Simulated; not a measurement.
# Nudged elastic band of CH9ClSi2

- system: CH9ClSi2
- method: RKS PBE/def2-SVP

One setting was made poor on purpose. It belongs to a series of runs on one base structure; here: band between the two ends.

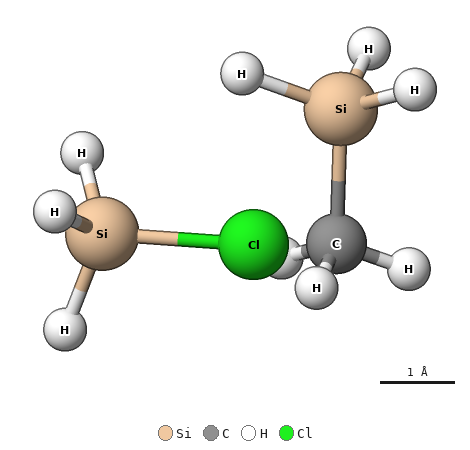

*The starting structure (ball-and-stick view, seen at a tilt).*

Results in brief:

| quantity | value |
| --- | --- |
| outcome | converged |
| highest image above the start | 2.601 eV |
| highest image above the end | 2.602 eV |
| hardware | 2 threads of Arm Neoverse V2, 24 GiB of memory available, shared host |
| wall time | 46 s (CPU time 90 s) |
| peak memory | 0.16 GiB |

A deliberately poor setting: loose force. Whether the highest image is a saddle point, and of what order, was not checked.

The input:
```yaml
crystal:
  periodic: [false, false, false]
  atoms:
    - { symbol: Si, position_ang: [-1.14207, 1.612081, 0.306901] }
    - { symbol: C, position_ang: [-0.743816, 1.1198, -1.475859] }
    - { symbol: H, position_ang: [-1.250012, 0.395123, 1.191073] }
    - { symbol: H, position_ang: [-2.459009, 2.344817, 0.370456] }
    - { symbol: H, position_ang: [-0.078277, 2.516381, 0.87281] }
    - { symbol: Si, position_ang: [1.480298, -2.326105, 0.876405] }
    - { symbol: Cl, position_ang: [2.274322, -0.42781, 0.519099] }
    - { symbol: H, position_ang: [2.345844, -3.024888, 1.883055] }
    - { symbol: H, position_ang: [0.084822, -2.174372, 1.40383] }
    - { symbol: H, position_ang: [1.469309, -3.09345, -0.41274] }
    - { symbol: H, position_ang: [-1.527639, 0.451723, -1.888401] }
    - { symbol: H, position_ang: [-0.682586, 2.016777, -2.12563] }
    - { symbol: H, position_ang: [0.229011, 0.590125, -1.520995] }
basis:
  gaussian: { orbitals: def2-SVP }
hamiltonian:
  xc: pbe
neb:
  order_check: false
  images: 5
  f_tol: 0.5
  max_iterations: 60
  final_atoms:
    - { symbol: Si, position_ang: [-0.55863882, 2.2224718, 1.81291977] }
    - { symbol: C, position_ang: [0.10283272, -0.75491202, -1.86805735] }
    - { symbol: H, position_ang: [-0.29777858, 2.94479871, 3.10199535] }
    - { symbol: H, position_ang: [-1.31366001, 0.9527941, 2.07023724] }
    - { symbol: H, position_ang: [-1.32893654, 3.10651057, 0.87649196] }
    - { symbol: Si, position_ang: [0.43650626, -1.91952132, -0.41483228] }
    - { symbol: Cl, position_ang: [1.27627222, 1.75003818, 0.93342114] }
    - { symbol: H, position_ang: [-0.39602799, -1.53633001, 0.78300989] }
    - { symbol: H, position_ang: [0.08671163, -3.34014088, -0.78068203] }
    - { symbol: H, position_ang: [1.88858588, -1.88603274, -0.01372567] }
    - { symbol: H, position_ang: [-0.96743478, -0.78130487, -2.15751579] }
    - { symbol: H, position_ang: [0.36601532, 0.28560294, -1.59051748] }
    - { symbol: H, position_ang: [0.70574968, -1.04377246, -2.75274076] }
  initial_path:
    images:
      - { positions_ang: [[-1.14207, 1.612081, 0.306901], [-0.743816, 1.1198, -1.475859], [-1.250012, 0.395123, 1.191073], [-2.459009, 2.344817, 0.370456], [-0.078277, 2.516381, 0.87281], [1.480298, -2.326105, 0.876405], [2.274322, -0.42781, 0.519099], [2.345844, -3.024888, 1.883055], [0.084822, -2.174372, 1.40383], [1.469309, -3.09345, -0.41274], [-1.527639, 0.451723, -1.888401], [-0.682586, 2.016777, -2.12563], [0.229011, 0.590125, -1.520995]] }
      - { positions_ang: [[-0.90281828, 1.51010696, 0.46190029], [-0.62243727, 0.78057732, -1.33053702], [-0.97886478, 0.51283797, 1.49865435], [-2.2643621, 2.06289286, 0.42000997], [0.0021105, 2.54716842, 0.75376924], [1.18544691, -2.03419762, 0.62801824], [2.16523506, -0.10469212, 0.6037386], [1.71365085, -2.55371391, 1.7776743], [-0.09127681, -2.24204159, 0.80906852], [1.58584577, -2.68831776, -0.45081621], [-1.48400603, 0.22525419, -1.66820587], [-0.54972633, 1.71842094, -1.8947507], [0.2413995, 0.26590634, -1.60851969]] }
      - { positions_ang: [[-0.66356656, 1.40813291, 0.61689957], [-0.50105853, 0.44135464, -1.18521505], [-0.70771756, 0.63055294, 1.8062357], [-2.0697152, 1.78096872, 0.46956394], [0.082498, 2.57795584, 0.63472849], [0.89059582, -1.74229025, 0.37963148], [2.05614811, 0.21842576, 0.68837819], [1.08145771, -2.08253981, 1.67229359], [-0.26737562, -2.30971118, 0.21430704], [1.70238253, -2.28318551, -0.48889242], [-1.44037305, -0.00121463, -1.44801075], [-0.41686665, 1.42006489, -1.66387141], [0.25378801, -0.05831232, -1.69604437]] }
      - { positions_ang: [[-0.42431484, 1.30615887, 0.77189886], [-0.3796798, 0.10213196, -1.03989307], [-0.43657034, 0.74826791, 2.11381705], [-1.87506831, 1.49904458, 0.51911791], [0.16288549, 2.60874326, 0.51568773], [0.59574473, -1.45038287, 0.13124472], [1.94706117, 0.54154364, 0.77301779], [0.44926456, -1.61136572, 1.56691289], [-0.44347443, -2.37738077, -0.38045445], [1.8189193, -1.87805327, -0.52696863], [-1.39674008, -0.22768344, -1.22781562], [-0.28400698, 1.12170883, -1.43299211], [0.26617651, -0.38253098, -1.78356906]] }
      - { positions_ang: [[-0.4690895, 1.61159651, 1.11890583], [-0.21884229, -0.18354937, -1.31594783], [-0.39030642, 1.48044484, 2.44320982], [-1.68793221, 1.31696108, 1.03615769], [-0.33438852, 2.7746657, 0.63595581], [0.54266524, -1.60676236, -0.05078095], [1.72346485, 0.94437515, 0.82648557], [0.16750038, -1.58635382, 1.30561189], [-0.26674574, -2.69830081, -0.51386364], [1.84214149, -1.88071309, -0.35588765], [-1.25363831, -0.41222391, -1.53771568], [-0.06733288, 0.84300687, -1.48550057], [0.4127009, -0.6029448, -2.10662629]] }
      - { positions_ang: [[-0.51386416, 1.91703416, 1.4659128], [-0.05800479, -0.4692307, -1.59200259], [-0.3440425, 2.21262178, 2.77260259], [-1.50079611, 1.13487759, 1.55319746], [-0.83166253, 2.94058813, 0.75622388], [0.48958575, -1.76314184, -0.23280661], [1.49986853, 1.34720667, 0.87995335], [-0.1142638, -1.56134191, 1.04431089], [-0.09001706, -3.01922084, -0.64727283], [1.86536369, -1.88337291, -0.18480666], [-1.11053655, -0.59676439, -1.84761573], [0.14934122, 0.5643049, -1.53800902], [0.55922529, -0.82335863, -2.42968352]] }
      - { positions_ang: [[-0.55863882, 2.2224718, 1.81291977], [0.10283272, -0.75491202, -1.86805735], [-0.29777858, 2.94479871, 3.10199535], [-1.31366001, 0.9527941, 2.07023724], [-1.32893654, 3.10651057, 0.87649196], [0.43650626, -1.91952132, -0.41483228], [1.27627222, 1.75003818, 0.93342114], [-0.39602799, -1.53633001, 0.78300989], [0.08671163, -3.34014088, -0.78068203], [1.88858588, -1.88603274, -0.01372567], [-0.96743478, -0.78130487, -2.15751579], [0.36601532, 0.28560294, -1.59051748], [0.70574968, -1.04377246, -2.75274076]] }
```

Run as:
```bash
dft run input.yaml --threads 2 --pin off --max-ram 3072MiB --backend cpu --events-out ev --progress --plain --runs-dir out
```

The program's output:
```
Engine: dft, aarch64-unknown-linux-gnu
Functional definition: PBE
  parameter kappa = 0.804
  parameter beta = 0.06672455060314922
  exchange = pbe_x(kappa = kappa, mu = beta*pi^2/3)
  correlation = pbe_c(beta = beta)
1267 factors; their error is unknown
mean field evaluation 1: about -29430.7201 eV, gradient 5.1e1 eV
mean field evaluation 2: about -29422.6521 eV, gradient 6.9e1 eV
mean field evaluation 4: about -29437.3961 eV, gradient 1.3e0 eV
mean field evaluation 8: about -29437.4036 eV, gradient 3.2e-2 eV
mean field evaluation 16: about -29437.3159 eV, gradient 2.0e-5 eV
mean field -29437.31589299 eV, -1081.8014057382 hartree, gradient 2.0e-5 eV, S^2 0.000000; 0 other end points of the search recorded, 0 dependent functions left out
the calculation of the forces begins
reference -29437.31593655 eV, -1081.8014073388 hartree; 30, 30 occupied and 83, 83 virtual orbitals, 1267 factors
1267 factors; their error is unknown
mean field evaluation 32: about -29437.3161 eV, gradient 7.1e-5 eV
mean field -29437.31610187 eV, -1081.8014134140 hartree, gradient 7.1e-5 eV, S^2 0.000000; 0 other end points of the search recorded, 0 dependent functions left out
[... from here on the field's lines of each further geometry are left out, up to the last ...]
NEB iter   1: max|band force component| = 7.420e0 eV/Å  barrier→ = 4.1852 eV  barrier← = 4.1854 eV  Δτ_max = 0.1977 Å  (182 SCF iters)
NEB iter   2: max|band force component| = 3.124e0 eV/Å  barrier→ = 2.6724 eV  barrier← = 2.6726 eV  Δτ_max = 0.2000 Å  (138 SCF iters)
NEB iter   3: max|band force component| = 9.728e-1 eV/Å  barrier→ = 2.6247 eV  barrier← = 2.6249 eV  Δτ_max = 0.1995 Å  (135 SCF iters)
the calculation of the forces begins
reference -29437.27938446 eV, -1081.8000640741 hartree; 30, 30 occupied and 83, 83 virtual orbitals, 1267 factors
1267 factors; their error is unknown
mean field -29434.71448402 eV, -1081.7058057218 hartree, gradient 2.4e-5 eV, S^2 0.000000; 1 other end points of the search recorded, 0 dependent functions left out
the calculation of the forces begins
reference -29434.71452198 eV, -1081.7058071168 hartree; 30, 30 occupied and 83, 83 virtual orbitals, 1267 factors
NEB iter   4: max|band force component| = 3.075e-1 eV/Å  barrier→ = 2.6014 eV  barrier← = 2.6016 eV  CI = image 3  Δτ_max = 0.0000 Å  (268 SCF iters)
```

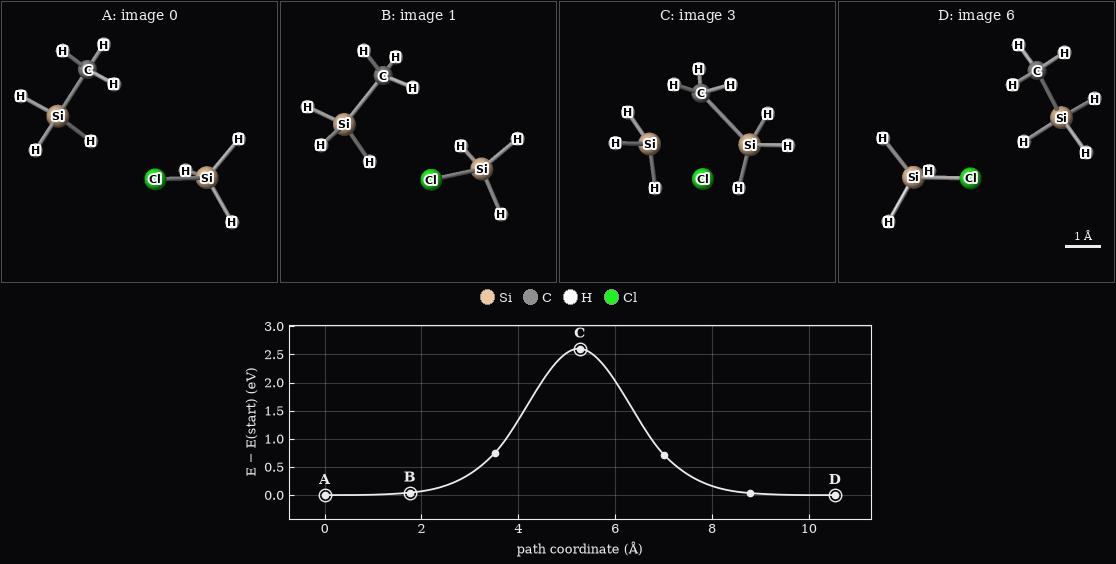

*Images of the last band (counted from 0; ball-and-stick, seen at a tilt) above the energy along the path; the line is a cubic interpolation that uses the forces.*

The highest image is number 3, 2.601 eV above the start and 2.602 eV above the end (the climbing image); start and end have the same energy. The path is 10.54 Å long. The band converged in 4 iterations.

```
Total energy: -29434.71452198 eV, -1081.7058071168 hartree
Atom 0 at    -0.423305     1.270960     0.751780 Å, force    -0.018043     0.048035     0.101378 eV/Å
Atom 1 at    -0.387074     0.086717    -1.007437 Å, force     0.008701    -0.085724     0.106834 eV/Å
Atom 2 at    -0.370800     0.711197     2.142920 Å, force    -0.023675     0.018032    -0.066521 eV/Å
Atom 3 at    -1.917640     1.408216     0.482805 Å, force     0.040393    -0.031560    -0.002179 eV/Å
Atom 4 at     0.080455     2.670464     0.544332 Å, force    -0.024889    -0.043584    -0.004744 eV/Å
Atom 5 at     0.558972    -1.424093     0.115261 Å, force    -0.053767    -0.098231     0.041820 eV/Å
Atom 6 at     1.995887     0.601266     0.626879 Å, force     0.004066     0.035472    -0.064893 eV/Å
Atom 7 at     0.434291    -1.542135     1.605800 Å, force    -0.007486     0.013216    -0.075724 eV/Å
Atom 8 at    -0.530055    -2.354923    -0.406376 Å, force     0.014977     0.040744     0.018327 eV/Å
Atom 9 at     1.800318    -1.973333    -0.526533 Å, force    -0.044590     0.036133     0.009521 eV/Å
Atom 10 at    -1.409675    -0.217893    -1.297524 Å, force     0.069740     0.027517     0.005729 eV/Å
Atom 11 at    -0.193526     1.144413    -1.330740 Å, force     0.038589    -0.038193    -0.036496 eV/Å
Atom 12 at     0.362350    -0.380655    -1.701163 Å, force    -0.004017     0.078144    -0.033053 eV/Å
Dipole moment:    -0.363465    -0.043170    -0.403638 e Å
this run last wrote the band of iteration 4 to [file]
```

The last band as extended XYZ (Å, eV, eV/Å):
```
13
Properties=species:S:1:pos:R:3:forces:R:3 image=0 energy=-29437.31589
Si   -1.1421    1.6121    0.3069    0.0018  -0.0042   0.0062
C    -0.7438    1.1198   -1.4759   -0.0132   0.0099  -0.0153
H    -1.2500    0.3951    1.1911   -0.0002   0.0176  -0.0126
H    -2.4590    2.3448    0.3705    0.0147  -0.0095   0.0031
H    -0.0783    2.5164    0.8728   -0.0166  -0.0136  -0.0109
Si    1.4803   -2.3261    0.8764    0.0052   0.0128   0.0015
Cl    2.2743   -0.4278    0.5191   -0.0057  -0.0165   0.0019
H     2.3458   -3.0249    1.8831   -0.0052   0.0055  -0.0067
H     0.0848   -2.1744    1.4038    0.0052  -0.0026   0.0007
H     1.4693   -3.0934   -0.4127    0.0010  -0.0015   0.0031
H    -1.5276    0.4517   -1.8884    0.0158   0.0120   0.0149
H    -0.6826    2.0168   -2.1256    0.0058  -0.0163   0.0097
H     0.2290    0.5901   -1.5210   -0.0086   0.0063   0.0047
13
Properties=species:S:1:pos:R:3:forces:R:3 image=1 energy=-29437.27237
Si   -0.9624    1.5525    0.4094   -0.0156   0.0461   0.0552
C    -0.6989    0.7939   -1.3054   -0.0534  -0.0234  -0.0397
H    -0.9226    0.5139    1.5022   -0.0301   0.0273  -0.0474
H    -2.3207    2.2073    0.4622    0.0192   0.0150  -0.0059
H     0.0752    2.6036    0.7131   -0.0420  -0.0391  -0.0180
Si    1.2996   -2.0391    0.6365    0.0393  -0.0293   0.0280
Cl    2.1572   -0.1402    0.7560    0.0651  -0.0258   0.0255
H     1.6700   -2.7973    1.8731    0.0262  -0.0433   0.0127
H    -0.1889   -1.9178    0.5379   -0.0393   0.0411   0.0092
H     1.8344   -2.7147   -0.5875    0.0397  -0.0524  -0.0214
H    -1.5476    0.1326   -1.5798    0.0470   0.0188   0.0169
H    -0.6357    1.5990   -2.0656   -0.0112  -0.0109  -0.0144
H     0.2406    0.2066   -1.3521   -0.0447   0.0758  -0.0007
13
Properties=species:S:1:pos:R:3:forces:R:3 image=2 energy=-29436.56733
Si   -0.7306    1.3442    0.5497   -0.1974   0.1596   0.0368
C    -0.5808    0.5002   -1.1539   -0.0071   0.2015  -0.3007
H    -0.5199    0.5653    1.8320   -0.0856  -0.0857  -0.2508
H    -2.1730    1.7672    0.5583   -0.1173   0.1433   0.0774
H     0.1216    2.5881    0.6062   -0.0534  -0.1100   0.0126
Si    1.0354   -1.6835    0.4327    0.1884  -0.2842   0.2971
Cl    2.0746    0.1499    0.6168    0.0842  -0.2027  -0.0992
H     0.8847   -2.1237    1.8490    0.2518  -0.2968   0.1053
H    -0.3423   -1.8687   -0.1514    0.1354   0.4023   0.0627
H     1.9462   -2.4355   -0.4767    0.1292  -0.3233   0.1183
H    -1.5123   -0.0450   -1.4104    0.0306   0.0736  -0.0125
H    -0.4887    1.3790   -1.8208   -0.2261   0.1130  -0.2580
H     0.2852   -0.1372   -1.4316   -0.1325   0.2094   0.2111
13
Properties=species:S:1:pos:R:3:forces:R:3 image=3 energy=-29434.71448
Si   -0.4233    1.2710    0.7518   -0.0180   0.0480   0.1014
C    -0.3871    0.0867   -1.0074    0.0087  -0.0857   0.1068
H    -0.3708    0.7112    2.1429   -0.0237   0.0180  -0.0665
H    -1.9176    1.4082    0.4828    0.0404  -0.0316  -0.0022
H     0.0805    2.6705    0.5443   -0.0249  -0.0436  -0.0047
Si    0.5590   -1.4241    0.1153   -0.0538  -0.0982   0.0418
Cl    1.9959    0.6013    0.6269    0.0041   0.0355  -0.0649
H     0.4343   -1.5421    1.6058   -0.0075   0.0132  -0.0757
H    -0.5301   -2.3549   -0.4064    0.0150   0.0407   0.0183
H     1.8003   -1.9733   -0.5265   -0.0446   0.0361   0.0095
H    -1.4097   -0.2179   -1.2975    0.0697   0.0275   0.0057
H    -0.1935    1.1444   -1.3307    0.0386  -0.0382  -0.0365
H     0.3624   -0.3807   -1.7012   -0.0040   0.0781  -0.0331
13
Properties=species:S:1:pos:R:3:forces:R:3 image=4 energy=-29436.60836
Si   -0.2977    1.6505    1.1769    0.0742   0.1646   0.4925
C    -0.2485   -0.2967   -1.3354    0.0921   0.0079  -0.3777
H    -0.4845    1.3310    2.6186    0.0186   0.3037   0.2865
H    -1.5235    1.0735    0.5356    0.2742  -0.2762  -0.2263
H    -0.2583    3.0739    0.7581   -0.1003   0.3534   0.1899
Si    0.4343   -1.5765   -0.1006   -0.1083  -0.2520  -0.0570
Cl    1.6959    1.0597    0.8092   -0.0522   0.1874   0.0165
H     0.2140   -1.4162    1.3889   -0.1268   0.1064  -0.1905
H    -0.3327   -2.8077   -0.5037    0.0465  -0.1824   0.0330
H     1.8979   -1.8418   -0.3410   -0.0778   0.0381   0.0314
H    -1.3305   -0.4591   -1.5123    0.0309  -0.0236  -0.0257
H    -0.0662    0.7965   -1.2406    0.0627  -0.3532   0.1128
H     0.3002   -0.5867   -2.2537   -0.1338  -0.0741  -0.2853
13
Properties=species:S:1:pos:R:3:forces:R:3 image=5 energy=-29437.27934
Si   -0.4259    1.9913    1.5054    0.1123   0.0505   0.0991
C    -0.1130   -0.5535   -1.6076   -0.0425  -0.0054  -0.0335
H    -0.5036    2.3058    2.9669   -0.0027   0.0380   0.0353
H    -1.4059    0.9217    1.1642   -0.0693  -0.1422  -0.0456
H    -0.6964    3.2085    0.6848   -0.0260   0.1263  -0.0418
Si    0.4637   -1.7994   -0.3045    0.0136  -0.0707   0.0304
Cl    1.5113    1.3389    1.0778    0.0084   0.0515   0.0429
H    -0.0974   -1.4912    1.0612   -0.0054  -0.0204  -0.0562
H    -0.0138   -3.1797   -0.6865    0.0256   0.0200   0.0009
H     1.9673   -1.8366   -0.2055   -0.0491   0.0006  -0.0081
H    -1.2103   -0.6199   -1.7599    0.0326   0.0133   0.0137
H     0.1455    0.4854   -1.3186    0.0172  -0.0689  -0.0253
H     0.3786   -0.7711   -2.5776   -0.0148   0.0075  -0.0118
13
Properties=species:S:1:pos:R:3:forces:R:3 image=6 energy=-29437.31610
Si   -0.5586    2.2225    1.8129    0.0196   0.0031  -0.0028
C     0.1028   -0.7549   -1.8681   -0.0034  -0.0100   0.0090
H    -0.2978    2.9448    3.1020   -0.0022  -0.0077  -0.0113
H    -1.3137    0.9528    2.0702    0.0026   0.0027  -0.0002
H    -1.3289    3.1065    0.8765    0.0035  -0.0050   0.0048
Si    0.4365   -1.9195   -0.4148    0.0074   0.0071   0.0099
Cl    1.2763    1.7500    0.9334   -0.0228   0.0064   0.0097
H    -0.3960   -1.5363    0.7830    0.0124  -0.0058  -0.0182
H     0.0867   -3.3401   -0.7807    0.0030   0.0117   0.0030
H     1.8886   -1.8860   -0.0137   -0.0264  -0.0011  -0.0069
H    -0.9674   -0.7813   -2.1575    0.0109   0.0014   0.0002
H     0.3660    0.2856   -1.5905   -0.0012  -0.0078  -0.0058
H     0.7057   -1.0438   -2.7527   -0.0034   0.0050   0.0087
```
